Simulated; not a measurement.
# TiO2 (Anatase, I4_1/amd): modes against uniaxial strain along c

Aim: how do the optical modes of TiO2 (Anatase, I4_1/amd) shift and split under this strain?

Program: an electronic-structure code. Level of theory: DFT LDA, scalar-relativistic, plane waves, PAW; PAW set soft_1. Results are calculated unless marked as measured.

**1. The starting structure**

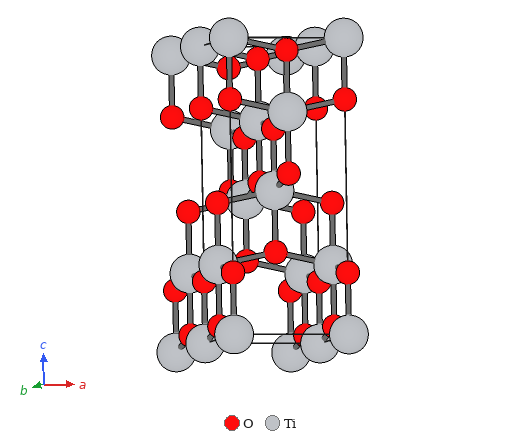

Start, viewed slightly off an axis; oxygen red, titanium light grey. 1×2×1 cells are drawn. This picture shows the conventional cell, with its axes. Some periodic images of atoms are drawn too.

Coordinates:

```cif
data_structure
_symmetry_space_group_name_H-M 'I4_1/amd:1'
_symmetry_Int_Tables_number 141
_cell_length_a 3.7842
_cell_length_b 3.7842
_cell_length_c 9.5146
_cell_angle_alpha 90.000
_cell_angle_beta 90.000
_cell_angle_gamma 90.000
_cell_volume 136.25
loop_
_atom_site_label
_atom_site_type_symbol
_atom_site_symmetry_multiplicity
_atom_site_Wyckoff_symbol
_atom_site_fract_x
_atom_site_fract_y
_atom_site_fract_z
_atom_site_occupancy
O1 O 8 e 0.00000 0.00000 0.20810 1
Ti1 Ti 4 a 0.00000 0.00000 0.00000 1
```

**2. Relaxation**

Harmonic phonons are second derivatives at a point where the forces vanish, and they are wanted at zero stress, so atoms and cell are relaxed first.

Input file input.yaml:

```yaml
crystal:
  lattice:
    - [-1.8921, 1.8921, 4.7573]
    - [1.8921, -1.8921, 4.7573]
    - [1.8921, 1.8921, -4.7573]
  atoms:
    - { symbol: O, position: [0.2081, 0.2081, 0.0] }
    - { symbol: O, position: [0.9581, 0.4581, 0.5] }
    - { symbol: O, position: [0.5419, 0.0419, 0.5] }
    - { symbol: O, position: [0.7919, 0.7919, 0.0] }
    - { symbol: Ti, position: [0.0, 0.0, 0.0] }
    - { symbol: Ti, position: [0.75, 0.25, 0.5] }
kpoints:
  mp_grid: { grid: [10, 10, 10] }
hamiltonian:
  xc: lda
  pseudopotentials: { kind: paw, paw: { folder: soft_1 }, xc_functional: pbe }
scf:
  occupations: { method: gaussian, width: 0.02 }
output:
  forces: true
  stress: true
  eigenvalues: true
relax:
  adjacent_minimum: "off"
  f_tol: 0.005
  max_steps: 80
  cell: { stress_tol: 0.05 }
```

Launch:

```bash
$ dft run input.yaml --threads 8 --pin off --max-ram 20480MiB --backend cpu --events-out ev --progress --plain --runs-dir out
```

Numbers of over 12 decimals in the logs are rounded to 6 here.

The log of the run:

```text
basis.fft_grid_basis auto: the FFT boxes are laid along the combinations [[1, 0, 1], [0, 1, 1], [0, 0, 1]] of the cell's own vectors, 3.784, 3.784 and 5.458 Å long. The dense box has 27×27×40 points. Along the cell's own vectors, as sized, it would have 40×40×40, 2.19 times as many. Of the 16 symmetry operations that the crystal satisfies within crystal.symmetry.tolerance (time reversal apart; of a slab, those that k [...]
Engine: dft, aarch64-unknown-linux-gnu
Pseudopotentials: kind: paw
Pseudopotential: O, paw, valence charge 6, recommended cutoff 420 eV (normal), soft_1/O.paw
Pseudopotential: Ti, paw, valence charge 12, recommended cutoff 420 eV (normal), soft_1/Ti.paw
Functional definition: SPW92
  exchange = slater_x
  correlation = pw_c
Crystal: 6 atoms, lattice volume = 68.125 Å³
Basis set: ecut = 420 eV, 1315 PW (Γ), FFT grids on a1+a3, a2+a3, a3
Bands: 30, of which v1, the nominal top of the filled ones, is band 24 counted from 1 (23 counted from 0)
Symmetry: 16 space group operations
Space group: I41/amd (ITA 141), of the structure as read, at distance tolerance 4.1e-5 Å
k-points: 102 of 1000
Non-local potential: O, projectors of the file, l = 0: 2, l = 1: 2, l = 2: 1
Non-local potential: Ti, projectors of the file, l = 0: 3, l = 1: 2, l = 2: 3, l = 3: 1
PAW form: soft (Blöchl's): semilocal exchange-correlation on the pseudo side does not see the compensation charge
PAW frozen core: O, regenerated for the run's functional, and the local potential with it (the file was generated under x = pbe(κ = 0.804, μ = 0.219515), c = pbe(β = 0.066725))
PAW frozen core: Ti, regenerated for the run's functional, and the local potential with it (the file was generated under x = pbe(κ = 0.804, μ = 0.219515), c = pbe(β = 0.066725))
PAW one-centre angular grid: O, 110 points (default); XC on 64 Gauss nodes
PAW one-centre angular grid: Ti, 590 points (default); XC on 64 Gauss nodes
Initial density: superposition of atomic densities (chi_scale 0.1, normalization cell, long waves kept (reshape's long-wave potential 0.00 eV rms))
Initial wavefunctions: pseudopotential atomic-orbital guess
Functional: x = slater, c = lda
SCF iter   1: F=—  HF=-7130.929162 eV  |F-HF|=—  |Δ(HF+E_count)|=         —  Δρ=5.25e-2  dr2=2.04e0  ethr=3.10e-3  ⟨swp⟩=5.5  Hψ=11078  notcnv=0
preconditioner: auto → none  [insulator: Δε(μ)=2.106 eV  Ē_g=9.640 eV  σ=0.020 eV  W_gap=1.00  n_scr=14 (ndim 8)  ℏωp=25.4 eV  f_vac=0.000  D(μ)=0.00/eV (n_scr^D=0)  ε∞_Penn≈8.0]
SCF iter   2: F=—  HF=-7130.433669 eV  |F-HF|=—  |Δ(HF+E_count)|=   4.95e-1  Δρ=2.38e-2  dr2=1.99e-1  ethr=3.10e-3  ⟨swp⟩=2.0  Hψ=5648  notcnv=0  defer=168
SCF iter   3: F=—  HF=-7130.441113 eV  |F-HF|=—  |Δ(HF+E_count)|=   7.44e-3  Δρ=6.44e-3  dr2=2.35e-2  ethr=4.14e-4  ⟨swp⟩=3.0  Hψ=4970  notcnv=0  defer=168
SCF iter   4: F=—  HF=-7130.444078 eV  |F-HF|=—  |Δ(HF+E_count)|=   2.96e-3  Δρ=7.21e-4  dr2=2.00e-4  ethr=4.90e-5  ⟨swp⟩=2.0  Hψ=4844  notcnv=0  defer=168
SCF iter   5: F=—  HF=-7130.444141 eV  |F-HF|=—  |Δ(HF+E_count)|=   6.30e-5  Δρ=1.25e-4  dr2=6.30e-6  ethr=4.16e-7  ⟨swp⟩=2.7  Hψ=5402  notcnv=0  defer=168
SCF iter   6: F=—  HF=-7130.444143 eV  |F-HF|=—  |Δ(HF+E_count)|=   2.57e-6  Δρ=1.56e-5  dr2=6.94e-8  ethr=2.08e-10  ⟨swp⟩=8.7  Hψ=14713  notcnv=0
SCF iter   7: F=-7130.444143 eV  HF=-7130.444143 eV  |F-HF|=2.06e-10  |Δ(HF+E_count)|=   1.70e-8  Δρ=1.09e-6  dr2=3.69e-10  ethr=1.45e-10  ⟨swp⟩=2.5  Hψ=10313  notcnv=0
SCF 1 converged in 7 iterations: F = -7130.444143 eV  dr2 = 3.69e-10
  greatest PAW one-centre occupation: 0.998 electrons in one spin orbital (limit 2), on the Ti atom at site 5 (counted from 0), in its partial waves of l = 0
relax step   1: F+E_penalty+E_count = -7130.44414311 eV  Δ(F+E_penalty+E_count) = +0.000e0 eV  max|allowed force component| = 1.215e-1 eV/Å  Δτ_max = 0.0000 Å  P = -6.626 GPa  Ω = 68.125 Å³  (7 SCF iters, dr2 threshold 1.00e-7 eV, accepted)
Crystal: 6 atoms, lattice volume = 66.721 Å³
Basis set: ecut = 420 eV, 1283 PW (Γ), FFT grids on a1+a3, a2+a3, a3
Initial density: handed on by an earlier stage of this run
Initial wavefunctions: those handed on with the density
iter 1 solved again at ethr=1.85e-5 eV; its pass at ethr=3.10e-3 eV (dr2=8.86e-3 eV) is discarded
SCF iter   1: F=—  HF=-7130.489789 eV  |F-HF|=—  |Δ(HF+E_count)|=         —  Δρ=4.11e-3  dr2=9.35e-3  ethr=1.85e-5  ⟨swp⟩=1.1  Hψ=17218  notcnv=0
preconditioner: auto → none  [insulator: Δε(μ)=2.097 eV  Ē_g=9.688 eV  σ=0.020 eV  W_gap=1.00  n_scr=14 (ndim 8)  ℏωp=25.7 eV  f_vac=0.084  D(μ)=0.00/eV (n_scr^D=0)  ε∞_Penn≈8.0]
SCF iter   2: F=—  HF=-7130.488901 eV  |F-HF|=—  |Δ(HF+E_count)|=   8.88e-4  Δρ=3.88e-3  dr2=9.48e-3  ethr=1.85e-5  ⟨swp⟩=2.0  Hψ=5304  notcnv=0
SCF iter   3: F=—  HF=-7130.487341 eV  |F-HF|=—  |Δ(HF+E_count)|=   1.56e-3  Δρ=1.08e-3  dr2=7.74e-4  ethr=1.85e-5  ⟨swp⟩=2.0  Hψ=5077  notcnv=0
SCF iter   4: F=—  HF=-7130.487218 eV  |F-HF|=—  |Δ(HF+E_count)|=   1.22e-4  Δρ=2.45e-4  dr2=3.48e-5  ethr=1.61e-6  ⟨swp⟩=2.0  Hψ=4079  notcnv=0
SCF iter   5: F=—  HF=-7130.487230 eV  |F-HF|=—  |Δ(HF+E_count)|=   1.18e-5  Δρ=6.01e-5  dr2=1.38e-6  ethr=7.24e-8  ⟨swp⟩=2.1  Hψ=4744  notcnv=0
SCF iter   6: F=-7130.487230 eV  HF=-7130.487230 eV  |F-HF|=7.04e-9  |Δ(HF+E_count)|=   2.19e-7  Δρ=5.19e-6  dr2=9.06e-9  ethr=1.25e-9  ⟨swp⟩=5.0  Hψ=11874  notcnv=0
SCF 2 converged in 6 iterations: F = -7130.487230 eV  dr2 = 9.06e-9
relax step   2: F+E_penalty+E_count = -7130.48723025 eV  Δ(F+E_penalty+E_count) = -4.309e-2 eV  max|allowed force component| = 2.013e-2 eV/Å  Δτ_max = 0.0010 Å  P = -2.006 GPa  Ω = 66.721 Å³  energy of the carried Pulay correction = +5.045e-3 eV  (6 SCF iters, dr2 threshold 6.00e-7 eV, accepted)
Crystal: 6 atoms, lattice volume = 66.128 Å³
iter 1 solved again at ethr=4.41e-6 eV; its pass at ethr=3.10e-3 eV (dr2=2.11e-3 eV) is discarded
SCF iter   1: F=—  HF=-7130.493766 eV  |F-HF|=—  |Δ(HF+E_count)|=         —  Δρ=1.85e-3  dr2=1.84e-3  ethr=4.41e-6  ⟨swp⟩=2.0  Hψ=16887  notcnv=0
preconditioner: auto → none  [insulator: Δε(μ)=2.104 eV  Ē_g=9.742 eV  σ=0.020 eV  W_gap=1.00  n_scr=14 (ndim 8)  ℏωp=25.8 eV  f_vac=0.085  D(μ)=0.00/eV (n_scr^D=0)  ε∞_Penn≈8.0]
SCF iter   2: F=—  HF=-7130.493573 eV  |F-HF|=—  |Δ(HF+E_count)|=   1.93e-4  Δρ=1.68e-3  dr2=1.76e-3  ethr=3.84e-6  ⟨swp⟩=2.0  Hψ=5304  notcnv=0
SCF iter   3: F=—  HF=-7130.493282 eV  |F-HF|=—  |Δ(HF+E_count)|=   2.91e-4  Δρ=4.98e-4  dr2=1.59e-4  ethr=3.67e-6  ⟨swp⟩=2.0  Hψ=5013  notcnv=0
SCF iter   4: F=—  HF=-7130.493255 eV  |F-HF|=—  |Δ(HF+E_count)|=   2.64e-5  Δρ=1.15e-4  dr2=7.51e-6  ethr=3.31e-7  ⟨swp⟩=2.0  Hψ=4129  notcnv=0
SCF iter   5: F=-7130.493256 eV  HF=-7130.493256 eV  |F-HF|=4.63e-8  |Δ(HF+E_count)|=   7.99e-7  Δρ=2.58e-5  dr2=2.41e-7  ethr=1.25e-9  ⟨swp⟩=2.9  Hψ=12512  notcnv=0
SCF 3 converged in 5 iterations: F = -7130.493256 eV  dr2 = 2.41e-7
relax step   3: F+E_penalty+E_count = -7130.49325597 eV  Δ(F+E_penalty+E_count) = -6.026e-3 eV  max|allowed force component| = 8.915e-3 eV/Å  Δτ_max = 0.0001 Å  P = +0.109 GPa  Ω = 66.128 Å³  energy of the carried Pulay correction = +7.210e-3 eV  (5 SCF iters, dr2 threshold 6.00e-7 eV, accepted)
[...]
relax step   4: F+E_penalty+E_count = -7130.49326061 eV  Δ(F+E_penalty+E_count) = -4.633e-6 eV  max|allowed force component| = 5.017e-3 eV/Å  Δτ_max = 0.0003 Å  P = +0.019 GPa  Ω = 66.155 Å³  energy of the carried Pulay correction = +7.111e-3 eV  (4 SCF iters, dr2 threshold 3.88e-7 eV, accepted)
[...]
relax step   5: F+E_penalty+E_count = -7130.49322451 eV  Δ(F+E_penalty+E_count) = +3.610e-5 eV  max|allowed force component| = 7.453e-3 eV/Å  Δτ_max = 0.0012 Å  P = -0.012 GPa  Ω = 66.180 Å³  energy of the carried Pulay correction = +7.020e-3 eV  (5 SCF iters, dr2 threshold 3.37e-8 eV, accepted)
[...]
relax step   6: F+E_penalty+E_count = -7130.49318997 eV  Δ(F+E_penalty+E_count) = +3.454e-5 eV  max|allowed force component| = 3.220e-4 eV/Å  Δτ_max = 0.0011 Å  P = -0.002 GPa  Ω = 66.193 Å³  energy of the carried Pulay correction = +6.971e-3 eV  (5 SCF iters, dr2 threshold 3.47e-9 eV, accepted)
[...]
relax step   7: F+E_penalty+E_count = -7130.48733027 eV  Δ(F+E_penalty+E_count) = +5.860e-3 eV  max|allowed force component| = 8.251e-4 eV/Å  Δτ_max = 0.0000 Å  P = -0.167 GPa  Ω = 66.193 Å³  stress off target by 1.83e-1 GPa  SCF on the basis re-selected at this cell (its energy is not comparable with the rows above)  (8 SCF iters)
[...]
relax step   8: F+E_penalty+E_count = -7130.48752520 eV  Δ(F+E_penalty+E_count) = -1.949e-4 eV  max|allowed force component| = 3.041e-5 eV/Å  Δτ_max = 0.0001 Å  P = -0.003 GPa  Ω = 66.146 Å³  energy of the carried Pulay correction = +1.694e-4 eV  (4 SCF iters, dr2 threshold 8.36e-8 eV, accepted)
iter 1 solved again at ethr=8.25e-8 eV; its pass at ethr=3.10e-3 eV (dr2=3.96e-5 eV) is discarded
SCF iter   1: F=—  HF=-7130.487330 eV  |F-HF|=—  |Δ(HF+E_count)|=         —  Δρ=1.04e-5  dr2=3.65e-8  ethr=8.25e-8  ⟨swp⟩=3.6  Hψ=19830  notcnv=0
preconditioner: auto → none  [insulator: Δε(μ)=2.106 eV  Ē_g=9.741 eV  σ=0.020 eV  W_gap=1.00  n_scr=14 (ndim 8)  ℏωp=25.8 eV  f_vac=0.087  D(μ)=0.00/eV (n_scr^D=0)  ε∞_Penn≈8.0]
SCF iter   2: F=—  HF=-7130.487329 eV  |F-HF|=—  |Δ(HF+E_count)|=   1.28e-6  Δρ=6.07e-6  dr2=1.47e-8  ethr=7.60e-11  ⟨swp⟩=2.5  Hψ=5465  notcnv=0
SCF iter   3: F=—  HF=-7130.487329 eV  |F-HF|=—  |Δ(HF+E_count)|=   4.89e-9  Δρ=6.12e-6  dr2=2.62e-8  ethr=3.06e-11  ⟨swp⟩=2.0  Hψ=4689  notcnv=0
SCF iter   4: F=—  HF=-7130.487329 eV  |F-HF|=—  |Δ(HF+E_count)|=   4.39e-9  Δρ=1.07e-6  dr2=5.97e-10  ethr=3.06e-11  ⟨swp⟩=2.0  Hψ=4680  notcnv=0
SCF iter   5: F=-7130.487329 eV  HF=-7130.487329 eV  |F-HF|=2.00e-11  |Δ(HF+E_count)|=  1.10e-10  Δρ=3.10e-7  dr2=4.13e-11  ethr=1.00e-12  ⟨swp⟩=3.0  Hψ=11691  notcnv=0
SCF 9 converged in 5 iterations: F = -7130.487329 eV  dr2 = 4.13e-11
relax step   9: F+E_penalty+E_count = -7130.48732916 eV  Δ(F+E_penalty+E_count) = +1.960e-4 eV  max|allowed force component| = 9.975e-6 eV/Å  Δτ_max = 0.0000 Å  P = -0.005 GPa  Ω = 66.146 Å³  stress off target by 5.51e-3 GPa  SCF on the basis re-selected at this cell (its energy is not comparable with the rows above)  (5 SCF iters)
basis re-selected at this cell: Δ(F+E_penalty+E_count) = +1.960e-4 eV, ΔP = -0.002 GPa vs the last step (what re-selecting the basis moved, of the pressure what is left beyond the Pulay correction that the steps carried, after the strain that the cell walked since its last selection, with what the two solves' SCF thresholds leave and, on support functions, any second-order correction that the steps lacked; it is no measure of the basis error at this ecutwfc). The dense FFT grid was sized anew with the basis: this SCF ran on 25×25×40 points, the steps before it on 27×27×40, so part of this shift can come from that change (see relax.cell in the input reference). [rest of the remark cut]
SCF converged after 5 iterations
Free energy (F): -7130.487329 eV
Harris-Foulkes:  -7130.487329 eV  (|F-HF|=2.00e-11)
Internal energy: -7130.487329 eV  (E = F + TS)
E sigma→0 (E₀):  -7130.487329 eV
Fermi energy:    8.316598 eV
--- Per-component energies (eV) ---
  E_band       = -450.529413
  E_kinetic    = 1230.864489
  E_local      = -3638.970992  (includes V_loc(G=0)·N_el)
  E_nonlocal   = 340.579360
  E_hartree    = 1395.896688
  E_xc         = -513.545707
  E_vxc        = -654.366409  (∫ρ·V_xc dr)
  E_paw        = -2590.419549  (= ΣΔE_a)
  E_vpaw       = -520.432300  (= ΣTr[D̂ρ^β])
  E_aug_tail   = 0.003027  (compensation charges beyond the density's cutoff)
  E_ewald      = -3355.934231
  E_core_change = 1.039587  (= ΣΔE_core)
  E_smearing   = -0.000000  (= −TS)
  E_closure    = -0.000000  (closes the sum)
  Σ components = -7130.487329   (vs F -7130.487329, Δ=0.00e0)
--- Forces (eV/Å), atoms counted from 1 ---
  atom   1  O     -0.00000000    -0.00000000     0.00000998
  atom   2  O      0.00000000    -0.00000000     0.00000998
  atom   3  O     -0.00000000    -0.00000000    -0.00000998
  atom   4  O      0.00000000     0.00000000    -0.00000998
  atom   5  Ti     0.00000000    -0.00000000     0.00000000
  atom   6  Ti     0.00000000    -0.00000000     0.00000000
  max |Σ_I F_I| component: 8.67e-18 eV/Å
--- Stress (GPa, compression-positive) ---
       -0.005508      -0.000000      -0.000000
       -0.000000      -0.005508      -0.000000
        0.000000       0.000000      -0.003917
  P = ⅓ Tr σ = -0.0050 GPa (-0.050 kbar)
--- Band table (eV; the first three rows and the last of 102) ---
  k-point 0: bands = [... 20 lower, 6.5146, 6.5146, 6.7725, 6.7725, 9.3694, 10.1675, 11.3960, 11.3960, ... 2 higher]
  k-point 1: bands = [... 20 lower, 6.2706, 6.3061, 6.5145, 6.9166, 9.8367, 10.2319, 10.9711, 11.2145, ... 2 higher]
  k-point 2: bands = [... 20 lower, 5.6956, 6.0945, 6.6596, 7.0186, 10.2733, 10.5245, 10.6776, 11.0128, ... 2 higher]
  k-point 101: bands = [... 20 lower, 5.9904, 5.9904, 7.1651, 7.1651, 9.7533, 9.7533, 11.1585, 11.1585, ... 2 higher]
--- Relaxed structure (7 steps of the walk, 7 accepted, 2 SCFs on fresh bases) ---
  F+E_penalty+E_count = -7130.48732916 eV   max|allowed force component| = 9.975e-6 eV/Å   (the final SCF, on the basis selected at the relaxed cell)
  cell:  # Å, volume = 66.1458 Å³
    - [-1.869930, 1.869930, 4.729247]
    - [1.869930, -1.869930, 4.729247]
    - [1.869930, 1.869930, -4.729247]
  atoms:
    - { symbol: O, position: [0.207944, 0.207944, 0] }
    - { symbol: O, position: [0.957944, 0.457944, 0.5] }
    - { symbol: O, position: [0.542056, 0.042056, 0.500000] }
    - { symbol: O, position: [0.792056, 0.792056, 0] }
    - { symbol: Ti, position: [0, 0, 0] }
    - { symbol: Ti, position: [0.75, 0.250000, 0.5] }
```

The job ended after 26 s (8 threads of Arm Neoverse N1, shared host; peak memory 0.55 GiB).

Step by step:

```tsv
step	energy less that of the first step (eV)	largest force component (eV/Å)	pressure (GPa)	volume (Å³)
1	0.0000	0.1215	-6.63	68.13
2	-0.0431	0.0201	-2.01	66.72
3	-0.0491	0.0089	0.11	66.13
4	-0.0491	0.0050	0.02	66.15
5	-0.0491	0.0075	-0.01	66.18
6	-0.0490	0.0003	0.00	66.19
7*	-0.0432	0.0008	-0.17	66.19
8	-0.0434	0.0000	0.00	66.15
9*	-0.0432	0.0000	0.00	66.15
```

Relaxation steps marked * repeat the geometry before them on a plane-wave basis chosen anew for their cell, so energy and pressure can jump there.

Forces are held to the 16 operations that the run works with; a distortion that breaks them can't arise in this run.

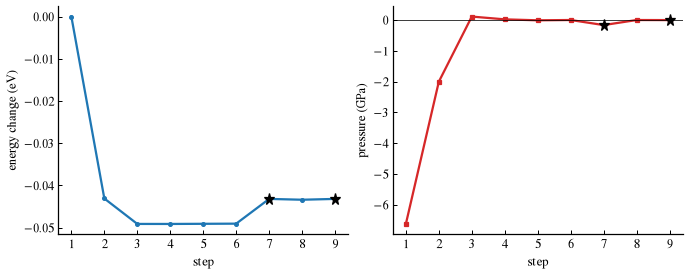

Energy and pressure along the relaxation. Stars mark steps on a basis chosen anew.

```tsv
conventional cell, symmetrised	before	after	change
a (Å)	3.784	3.740	-1.2 %
b (Å)	3.784	3.740	-1.2 %
c (Å)	9.515	9.458	-0.6 %
volume (Å³/atom)	11.35	11.02	-2.9 %
```

The relaxed structure:

```xyz
6
Lattice="-1.8699 1.8699 4.7292 1.8699 -1.8699 4.7292 1.8699 1.8699 -4.7292" Properties=species:S:1:pos:R:3 pbc="T T T"
O     0.0000    0.0000    1.9668
O     0.0000    1.8699    4.3315
O     0.0000    1.8699    0.3978
O     0.0000    0.0000    7.4917
Ti    0.0000    0.0000    0.0000
Ti    0.0000    1.8699    2.3646
```

This step gave:

| Item | Value |
| --- | --- |
| pressure | -0.004978 GPa |
| gap on the k-mesh | 2.106 eV |
| volume per atom | 11.02 Å³ |

In this step the volume went from 11.35 to 11.02 Å³/atom.

**3. Tight relaxation**

Phonons need small forces and stress, so the relaxation is finished with tight tolerances on 12×12×12 k points.

Input file input.yaml:

```yaml
crystal:
  lattice:
    - [-1.8699298004, 1.8699298004, 4.7292465785]
    - [1.8699298004, -1.8699298004, 4.7292465785]
    - [1.8699298004, 1.8699298004, -4.7292465785]
  atoms:
    - { symbol: O, position: [0.207944487, 0.207944487, 0.0] }
    - { symbol: O, position: [0.957944487, 0.457944487, 0.5] }
    - { symbol: O, position: [0.542055513, 0.042055513, 0.5] }
    - { symbol: O, position: [0.792055513, 0.792055513, 0.0] }
    - { symbol: Ti, position: [0.0, 0.0, 0.0] }
    - { symbol: Ti, position: [0.75, 0.25, 0.5] }
kpoints:
  mp_grid: { grid: [12, 12, 12] }
hamiltonian:
  xc: lda
  pseudopotentials: { kind: paw, paw: { folder: soft_1 }, xc_functional: pbe }
scf:
  occupations: { method: fixed }
output:
  forces: true
  stress: true
  eigenvalues: true
relax:
  adjacent_minimum: "off"
  f_tol: 0.001
  max_steps: 60
  cell: { stress_tol: 0.01 }
```

The log of the run:

```text
[...]
Crystal: 6 atoms, lattice volume = 66.146 Å³
Basis set: ecut = 420 eV, 1283 PW (Γ), FFT grids on a1+a3, a2+a3, a3
Bands: 30, of which v1, the nominal top of the filled ones, is band 24 counted from 1 (23 counted from 0)
Symmetry: 16 space group operations
[...]
k-points: 163 of 1728
[...]
- [-1.8699298004, 1.8699298004, 4.7292465785]
    - [1.8699298004, -1.8699298004, 4.7292465785]
    - [1.8699298004, 1.8699298004, -4.7292465785]
  atoms:
    - { symbol: O, position: [0.207944487, 0.207944487, 0.0] }
    - { symbol: O, position: [0.957944487, 0.457944, 0.5] }
    - { symbol: O, position: [0.542055513, 0.042056, 0.5] }
    - { symbol: O, position: [0.792055513, 0.792055513, 0.0] }
    - { symbol: Ti, position: [0.0, 0.0, 0.0] }
    - { symbol: Ti, position: [0.75, 0.250000, 0.500000] }
[key lines of the parts left out:]
SCF converged after 5 iterations
Free energy (F): -7130.487312 eV
Fermi energy:    7.275717 eV
P = ⅓ Tr σ = -0.0048 GPa (-0.048 kbar)
```

The job ended after 9.4 s (8 threads; peak memory 0.6 GiB; 70 s of CPU time).

Little changed from the start: no atom moved by 0.005 Å and no cell edge by 0.1 %.

Numbers from this step:

```yaml
pressure: -0.004825 GPa
gap_on_the_k_mesh: 2.094 eV
```

The largest force component left is 0.019 meV/Å and the pressure is -0.005 GPa, within the tolerances set. The cell now holds 11.02 Å³/atom.

(Part 1 of 3 ends here.)

[Logs are printed without paths, hosts, clocks, repeated set-up lines and the standing remarks that a program may print on its own settings, such as how far it seeks lower states.]

[Hosts, paths, dates, database ids (printed as entryN), source tags and the programs' standing remarks are cut or masked in the printed files.]
